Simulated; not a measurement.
Geometry relaxation of YHg2 (part 1 of 2)

YHg2 (P6/mmm, 3 atoms in the cell), computed with DFT PBEsol, scalar-relativistic, plane waves, PAW, no spin polarisation.

The structure was built on a prototype by a generator; it need not be a known phase. It belongs to a series of runs on one base structure; here: Eu -> Y on all its sites, cell and atoms relaxed. Figures and captions count atoms from 1; the log counts them from 0 in places.

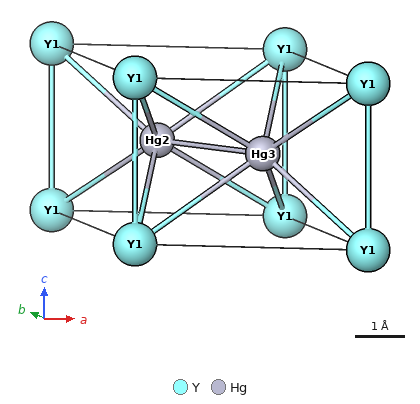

The input geometry (ball-and-stick view of the cell of the calculation, seen slightly off an axis; atoms are numbered from 1 in the order of the input). An atom can appear more than once, as a periodic image.

### Summary

- outcome: converged
- space group (tolerance 0.01 Å): P6/mmm (191)
- electrons treated: 51
- free energy: −31132.7507 eV
- Fermi energy: 15.321 eV
- gap on the k-point mesh: none (metallic)
- pressure: 0.04 GPa
- final volume: 69.05 Å³
- largest force (length of the vector) at the end: under 0.001 eV/Å
- final cell: a = 4.832 Å, b = 4.832 Å, c = 3.415 Å, α = 90.00°, β = 90.00°, γ = 120.00°
- hardware: 8 threads of Arm Neoverse N1, 24 GiB of memory available, shared host
- wall time: 11 s (CPU time 77 s)
- peak memory: 0.53 GiB

### Remarks

Spin–orbit coupling is left out, which matters for Hg.

### Input
```yaml
crystal:
  lattice:
    - [4.8931886033, -3.2e-09, 0.0]
    - [-2.4465942989, 4.2376256376, 0.0]
    - [0.0, 0.0, 3.4885007586]
  atoms:
    - { symbol: "Y", position: [0.0, 0.0, 0.0] }
    - { symbol: Hg, position: [0.3333333333, 0.6666666667, 0.5] }
    - { symbol: Hg, position: [0.6666666667, 0.3333333333, 0.5] }
basis:
  ecutwfc: 420
kpoints:
  mp_grid: { grid: [9, 9, 10] }
hamiltonian:
  xc: pbesol
scf:
  occupations: { method: gaussian, width: 0.05 }
output:
  forces: true
  stress: true
  eigenvalues: true
relax:
  adjacent_minimum: "off"
  f_tol: 0.01
  max_steps: 50
  cell: { stress_tol: 0.1 }
```

Command:
```bash
dft run input.yaml --threads 8 --pin off --max-ram 14336MiB --backend cpu --events-out ev --progress --plain --runs-dir out
```

### Output
```
Engine: dft, aarch64-unknown-linux-gnu
Pseudopotentials: kind: paw
Pseudopotential: Y, paw, valence charge 11, recommended cutoff 420 eV (normal), Y.paw
Pseudopotential: Hg, paw, valence charge 20, recommended cutoff 420 eV (normal), Hg.paw
Functional definition: PBEsol
  exchange = pbesol_x
  correlation = pbesol_c
Crystal: 3 atoms, lattice volume = 72.336 Å³
Basis set: ecut = 420 eV, 1397 PW (Γ), exchange–correlation on 72×72×48 points (8 copies of the dense FFT grid, shifted against one another)
Bands: 31, of which v1, the nominal top of the filled ones, is band 26 counted from 1 (25 counted from 0)
Symmetry: 24 space group operations
Space group: P6/mmm (ITA 191), of the structure as read, at distance tolerance 4.2e-5 Å
k-points: 72 of 810
Non-local potential: Y, projectors of the file, l = 0: 3, l = 1: 2, l = 2: 2, l = 3: 1
Non-local potential: Hg, projectors of the file, l = 0: 3, l = 1: 2, l = 2: 2, l = 3: 1
PAW form: soft (Blöchl's): semilocal exchange-correlation on the pseudo side does not see the compensation charge
PAW frozen core: Y, regenerated for the run's functional, and the local potential with it (the file was generated under x = pbe(κ = 0.804, μ = 0.2195149727645171), c = pbe(β = 0.06672455060314922))
PAW frozen core: Hg, regenerated for the run's functional, and the local potential with it (the file was generated under x = pbe(κ = 0.804, μ = 0.2195149727645171), c = pbe(β = 0.06672455060314922))
PAW one-centre angular grid: Y, 590 points (default); XC on 64 Gauss nodes
PAW one-centre angular grid: Hg, 590 points (default); XC on 64 Gauss nodes
Initial density: superposition of atomic densities (neutral atoms: chi_scale 0, normalization atom), corrected by the library's trained network
Initial wavefunctions: pseudopotential atomic-orbital guess
Functional: x = pbesol(κ = 0.804, μ = 0.12345679012345678), c = pbesol(β = 0.046)
SCF iter   1: F=—  HF=-31132.722597 eV  |F-HF|=—  |Δ(HF+E_count)|=         —  Δρ=3.94e-3  dr2=2.14e-2  ethr=1.77e-3  ⟨swp⟩=5.8  Hψ=8001  notcnv=0
preconditioner: auto → Kerker (q_TF=auto, 2.574 Å⁻¹)  [metal: Δε(μ)=0.029 eV  Ē_g=11.908 eV  σ=0.050 eV  W_gap=0.31  n_scr=26 (ndim 8)  ℏωp=25.1 eV  f_vac=0.000  D(μ)=1.76/eV (n_scr^D=8)]
SCF iter   2: F=—  HF=-31132.720224 eV  |F-HF|=—  |Δ(HF+E_count)|=   2.37e-3  Δρ=2.24e-3  dr2=7.78e-3  ethr=4.20e-5  ⟨swp⟩=1.2  Hψ=2827  notcnv=0
SCF iter   3: F=—  HF=-31132.718243 eV  |F-HF|=—  |Δ(HF+E_count)|=   1.98e-3  Δρ=4.89e-4  dr2=2.38e-4  ethr=1.53e-5  ⟨swp⟩=2.2  Hψ=2766  notcnv=0
SCF iter   4: F=—  HF=-31132.718207 eV  |F-HF|=—  |Δ(HF+E_count)|=   3.65e-5  Δρ=1.74e-4  dr2=3.26e-5  ethr=4.66e-7  ⟨swp⟩=2.0  Hψ=2723  notcnv=0
SCF iter   5: F=—  HF=-31132.718198 eV  |F-HF|=—  |Δ(HF+E_count)|=   8.82e-6  Δρ=3.59e-5  dr2=8.31e-7  ethr=6.39e-8  ⟨swp⟩=2.1  Hψ=3183  notcnv=0  defer=2
SCF iter   6: F=-31132.718198 eV  HF=-31132.718198 eV  |F-HF|=3.57e-9  |Δ(HF+E_count)|=   1.15e-9  Δρ=6.97e-6  dr2=3.21e-8  ethr=1.96e-10  ⟨swp⟩=7.7  Hψ=9049  notcnv=0
SCF 1 converged in 6 iterations: F = -31132.718198 eV  dr2 = 3.21e-8
  greatest PAW one-centre occupation: 1.000 electrons in one spin orbital (limit 2), on the Hg atom at site 2 (counted from 0), in its partial waves of l = 0
relax step   1: F+E_penalty+E_count = -31132.71819788 eV  Δ(F+E_penalty+E_count) = +0.000e0 eV  max|allowed force component| = 1.542e-16 eV/Å  Δτ_max = 0.0000 Å  P = -3.184 GPa  Ω = 72.336 Å³  (6 SCF iters, dr2 threshold 1.00e-7 eV, accepted)
Crystal: 3 atoms, lattice volume = 67.125 Å³
Basis set: ecut = 420 eV, 1277 PW (Γ), exchange–correlation on 72×72×48 points (8 copies of the dense FFT grid, shifted against one another)
Initial density: handed on by an earlier stage of this run
Initial wavefunctions: those handed on with the density
iter 1 solved again at ethr=3.13e-4 eV; its pass at ethr=3.10e-3 eV (dr2=1.59e-1 eV) is discarded
SCF iter   1: F=—  HF=-31132.777306 eV  |F-HF|=—  |Δ(HF+E_count)|=         —  Δρ=9.30e-3  dr2=1.61e-1  ethr=3.13e-4  ⟨swp⟩=1.0  Hψ=10407  notcnv=0
preconditioner: auto → Resta (q_TF=auto, 2.606 Å⁻¹)  ε∞=5.6  [insulator: Δε(μ)=0.070 eV  Ē_g=12.079 eV  σ=0.050 eV  W_gap=0.51  n_scr=20 (ndim 8)  ℏωp=26.0 eV  f_vac=0.000  D(μ)=1.84/eV (n_scr^D=8)  ε∞_Penn≈5.6]
SCF iter   2: F=—  HF=-31132.737791 eV  |F-HF|=—  |Δ(HF+E_count)|=   3.95e-2  Δρ=3.01e-3  dr2=1.55e-2  ethr=3.13e-4  ⟨swp⟩=2.5  Hψ=3237  notcnv=0
preconditioner: auto → Kerker (q_TF=auto, 2.606 Å⁻¹)  [metal: Δε(μ)=0.022 eV  Ē_g=12.207 eV  σ=0.050 eV  W_gap=0.24  n_scr=20 (ndim 8)  ℏωp=26.0 eV  f_vac=0.000  D(μ)=2.48/eV (n_scr^D=20)]
SCF iter   3: F=—  HF=-31132.734028 eV  |F-HF|=—  |Δ(HF+E_count)|=   3.76e-3  Δρ=1.32e-3  dr2=8.92e-4  ethr=3.05e-5  ⟨swp⟩=1.2  Hψ=2828  notcnv=0  defer=1
SCF iter   4: F=—  HF=-31132.733856 eV  |F-HF|=—  |Δ(HF+E_count)|=   1.72e-4  Δρ=2.79e-4  dr2=6.70e-5  ethr=1.75e-6  ⟨swp⟩=2.8  Hψ=3795  notcnv=0  defer=1
SCF iter   5: F=—  HF=-31132.733843 eV  |F-HF|=—  |Δ(HF+E_count)|=   1.27e-5  Δρ=7.29e-5  dr2=4.37e-6  ethr=1.31e-7  ⟨swp⟩=2.0  Hψ=2386  notcnv=0  defer=1
SCF iter   6: F=-31132.733843 eV  HF=-31132.733843 eV  |F-HF|=1.04e-7  |Δ(HF+E_count)|=   6.37e-8  Δρ=1.39e-5  dr2=2.43e-7  ethr=5.88e-10  ⟨swp⟩=6.4  Hψ=9250  notcnv=0
SCF 2 converged in 6 iterations: F = -31132.733843 eV  dr2 = 2.43e-7
relax step   2: F+E_penalty+E_count = -31132.73384309 eV  Δ(F+E_penalty+E_count) = -1.565e-2 eV  max|allowed force component| = 1.110e-16 eV/Å  Δτ_max = 0.0000 Å  P = +2.750 GPa  Ω = 67.125 Å³  energy of the carried Pulay correction = +1.038e-3 eV  (6 SCF iters, dr2 threshold 3.00e-7 eV, accepted)
Crystal: 3 atoms, lattice volume = 69.366 Å³
Basis set: ecut = 420 eV, 1295 PW (Γ), exchange–correlation on 72×72×48 points (8 copies of the dense FFT grid, shifted against one another)
iter 1 solved again at ethr=6.41e-5 eV; its pass at ethr=3.10e-3 eV (dr2=3.27e-2 eV) is discarded
SCF iter   1: F=—  HF=-31132.759668 eV  |F-HF|=—  |Δ(HF+E_count)|=         —  Δρ=4.17e-3  dr2=3.42e-2  ethr=6.41e-5  ⟨swp⟩=1.0  Hψ=10135  notcnv=0
preconditioner: auto → Kerker (q_TF=auto, 2.592 Å⁻¹)  [metal: Δε(μ)=0.033 eV  Ē_g=12.182 eV  σ=0.050 eV  W_gap=0.36  n_scr=20 (ndim 8)  ℏωp=25.6 eV  f_vac=0.000  D(μ)=2.36/eV (n_scr^D=20)]
SCF iter   2: F=—  HF=-31132.753060 eV  |F-HF|=—  |Δ(HF+E_count)|=   6.61e-3  Δρ=1.93e-3  dr2=8.03e-3  ethr=6.41e-5  ⟨swp⟩=1.4  Hψ=2280  notcnv=0
SCF iter   3: F=—  HF=-31132.751104 eV  |F-HF|=—  |Δ(HF+E_count)|=   1.96e-3  Δρ=6.39e-4  dr2=2.93e-4  ethr=1.57e-5  ⟨swp⟩=2.2  Hψ=2973  notcnv=0
SCF iter   4: F=—  HF=-31132.751061 eV  |F-HF|=—  |Δ(HF+E_count)|=   4.31e-5  Δρ=1.30e-4  dr2=1.61e-5  ethr=5.75e-7  ⟨swp⟩=2.7  Hψ=3743  notcnv=0
SCF iter   5: F=—  HF=-31132.751059 eV  |F-HF|=—  |Δ(HF+E_count)|=   1.93e-6  Δρ=2.87e-5  dr2=6.59e-7  ethr=3.16e-8  ⟨swp⟩=2.0  Hψ=2573  notcnv=0
SCF iter   6: F=-31132.751059 eV  HF=-31132.751059 eV  |F-HF|=1.04e-8  |Δ(HF+E_count)|=  6.77e-10  Δρ=6.75e-6  dr2=3.27e-8  ethr=5.88e-10  ⟨swp⟩=5.2  Hψ=8792  notcnv=0
SCF 3 converged in 6 iterations: F = -31132.751059 eV  dr2 = 3.27e-8
relax step   3: F+E_penalty+E_count = -31132.75105939 eV  Δ(F+E_penalty+E_count) = -1.722e-2 eV  max|allowed force component| = 1.850e-16 eV/Å  Δτ_max = 0.0000 Å  P = -0.237 GPa  Ω = 69.366 Å³  energy of the carried Pulay correction = +5.803e-4 eV  (6 SCF iters, dr2 threshold 3.00e-7 eV, accepted)
Crystal: 3 atoms, lattice volume = 69.147 Å³
Basis set: ecut = 420 eV, 1283 PW (Γ), exchange–correlation on 72×72×48 points (8 copies of the dense FFT grid, shifted against one another)
iter 1 solved again at ethr=1.24e-6 eV; its pass at ethr=3.10e-3 eV (dr2=6.33e-4 eV) is discarded
SCF iter   1: F=—  HF=-31132.751489 eV  |F-HF|=—  |Δ(HF+E_count)|=         —  Δρ=5.61e-4  dr2=6.85e-4  ethr=1.24e-6  ⟨swp⟩=2.2  Hψ=9734  notcnv=0
preconditioner: auto → Kerker (q_TF=auto, 2.593 Å⁻¹)  [metal: Δε(μ)=0.024 eV  Ē_g=12.099 eV  σ=0.050 eV  W_gap=0.25  n_scr=20 (ndim 8)  ℏωp=25.7 eV  f_vac=0.000  D(μ)=2.69/eV (n_scr^D=26)]
SCF iter   2: F=—  HF=-31132.751370 eV  |F-HF|=—  |Δ(HF+E_count)|=   1.19e-4  Δρ=2.63e-4  dr2=1.69e-4  ethr=1.24e-6  ⟨swp⟩=1.5  Hψ=2289  notcnv=0
SCF iter   3: F=—  HF=-31132.751330 eV  |F-HF|=—  |Δ(HF+E_count)|=   4.04e-5  Δρ=5.57e-5  dr2=5.25e-6  ethr=3.31e-7  ⟨swp⟩=2.0  Hψ=2357  notcnv=0
SCF iter   4: F=—  HF=-31132.751329 eV  |F-HF|=—  |Δ(HF+E_count)|=   1.37e-6  Δρ=2.75e-5  dr2=4.56e-7  ethr=1.03e-8  ⟨swp⟩=2.3  Hψ=2700  notcnv=0
SCF iter   5: F=-31132.751328 eV  HF=-31132.751328 eV  |F-HF|=8.85e-9  |Δ(HF+E_count)|=   7.70e-8  Δρ=7.12e-6  dr2=3.19e-8  ethr=3.91e-10  ⟨swp⟩=4.3  Hψ=7351  notcnv=0
the search or the solves at the SCF's close seem to have found levels that the self-consistency loop had missed (the run counts 1). By its estimate they hold under 1e-12 electrons; where the run keeps them, the occupations were computed again with them
SCF 4 converged in 5 iterations: F = -31132.751328 eV  dr2 = 3.19e-8
relax step   4: F+E_penalty+E_count = -31132.75132846 eV  Δ(F+E_penalty+E_count) = -2.691e-4 eV  max|allowed force component| = 6.785e-17 eV/Å  Δτ_max = 0.0000 Å  P = -0.022 GPa  Ω = 69.147 Å³  energy of the carried Pulay correction = +6.232e-4 eV  (5 SCF iters, dr2 threshold 1.99e-7 eV, accepted)
Crystal: 3 atoms, lattice volume = 69.046 Å³
iter 1 solved again at ethr=8.48e-7 eV; its pass at ethr=3.10e-3 eV (dr2=4.32e-4 eV) is discarded
SCF iter   1: F=—  HF=-31132.751512 eV  |F-HF|=—  |Δ(HF+E_count)|=         —  Δρ=4.44e-4  dr2=4.07e-4  ethr=8.48e-7  ⟨swp⟩=2.0  Hψ=9837  notcnv=0
preconditioner: auto → Kerker (q_TF=auto, 2.594 Å⁻¹)  [metal: Δε(μ)=0.001 eV  Ē_g=12.112 eV  σ=0.050 eV  W_gap=0.02  n_scr=20 (ndim 8)  ℏωp=25.7 eV  f_vac=0.000  D(μ)=2.69/eV (n_scr^D=26)]
SCF iter   2: F=—  HF=-31132.751452 eV  |F-HF|=—  |Δ(HF+E_count)|=   6.03e-5  Δρ=2.29e-4  dr2=1.14e-4  ethr=7.98e-7  ⟨swp⟩=1.4  Hψ=2277  notcnv=0
SCF iter   3: F=—  HF=-31132.751417 eV  |F-HF|=—  |Δ(HF+E_count)|=   3.49e-5  Δρ=4.17e-5  dr2=2.74e-6  ethr=2.24e-7  ⟨swp⟩=2.0  Hψ=2351  notcnv=0
SCF iter   4: F=—  HF=-31132.751427 eV  |F-HF|=—  |Δ(HF+E_count)|=   9.98e-6  Δρ=1.98e-5  dr2=3.30e-7  ethr=5.36e-9  ⟨swp⟩=2.9  Hψ=3922  notcnv=0
SCF iter   5: F=-31132.751427 eV  HF=-31132.751427 eV  |F-HF|=4.36e-9  |Δ(HF+E_count)|=   7.20e-8  Δρ=5.31e-6  dr2=2.05e-8  ethr=5.30e-11  ⟨swp⟩=3.0  Hψ=8731  notcnv=0
SCF 5 converged in 5 iterations: F = -31132.751427 eV  dr2 = 2.05e-8
relax step   5: F+E_penalty+E_count = -31132.75142656 eV  Δ(F+E_penalty+E_count) = -9.810e-5 eV  max|allowed force component| = 9.252e-17 eV/Å  Δτ_max = 0.0000 Å  P = +0.037 GPa  Ω = 69.046 Å³  energy of the carried Pulay correction = +6.422e-4 eV  (5 SCF iters, dr2 threshold 2.70e-8 eV, accepted)
Initial wavefunctions: pseudopotential atomic-orbital guess (no wavefunctions were taken with the density)
iter 1 solved again at ethr=1.40e-8 eV; its pass at ethr=3.10e-3 eV (dr2=7.12e-6 eV) is discarded
SCF iter   1: F=—  HF=-31132.750739 eV  |F-HF|=—  |Δ(HF+E_count)|=         —  Δρ=9.39e-5  dr2=1.05e-6  ethr=1.40e-8  ⟨swp⟩=3.9  Hψ=13884  notcnv=0
preconditioner: auto → Kerker (q_TF=auto, 2.594 Å⁻¹)  [metal: Δε(μ)=0.007 eV  Ē_g=12.116 eV  σ=0.050 eV  W_gap=0.08  n_scr=20 (ndim 8)  ℏωp=25.7 eV  f_vac=0.000  D(μ)=2.76/eV (n_scr^D=26)]
SCF iter   2: F=—  HF=-31132.750740 eV  |F-HF|=—  |Δ(HF+E_count)|=   7.92e-7  Δρ=4.84e-5  dr2=2.59e-7  ethr=2.07e-9  ⟨swp⟩=2.0  Hψ=3966  notcnv=0
SCF iter   3: F=—  HF=-31132.750740 eV  |F-HF|=—  |Δ(HF+E_count)|=   1.52e-7  Δρ=6.54e-6  dr2=6.80e-9  ethr=5.08e-10  ⟨swp⟩=2.9  Hψ=4049  notcnv=0
SCF iter   4: F=—  HF=-31132.750740 eV  |F-HF|=—  |Δ(HF+E_count)|=   2.91e-9  Δρ=6.53e-7  dr2=3.22e-10  ethr=1.33e-11  ⟨swp⟩=2.0  Hψ=3062  notcnv=0
SCF iter   5: F=-31132.750740 eV  HF=-31132.750740 eV  |F-HF|=1.46e-11  |Δ(HF+E_count)|=    0.00e0  Δρ=1.55e-7  dr2=2.11e-11  ethr=1.00e-12  ⟨swp⟩=4.2  Hψ=7146  notcnv=0
SCF 6 converged in 5 iterations: F = -31132.750740 eV  dr2 = 2.11e-11
relax step   6: F+E_penalty+E_count = -31132.75073984 eV  Δ(F+E_penalty+E_count) = +6.867e-4 eV  max|allowed force component| = 1.974e-16 eV/Å  Δτ_max = 0.0000 Å  P = +0.040 GPa  Ω = 69.046 Å³  stress off target by 7.42e-2 GPa  SCF on the basis re-selected at this cell (its energy is not comparable with the rows above)  (5 SCF iters)
```
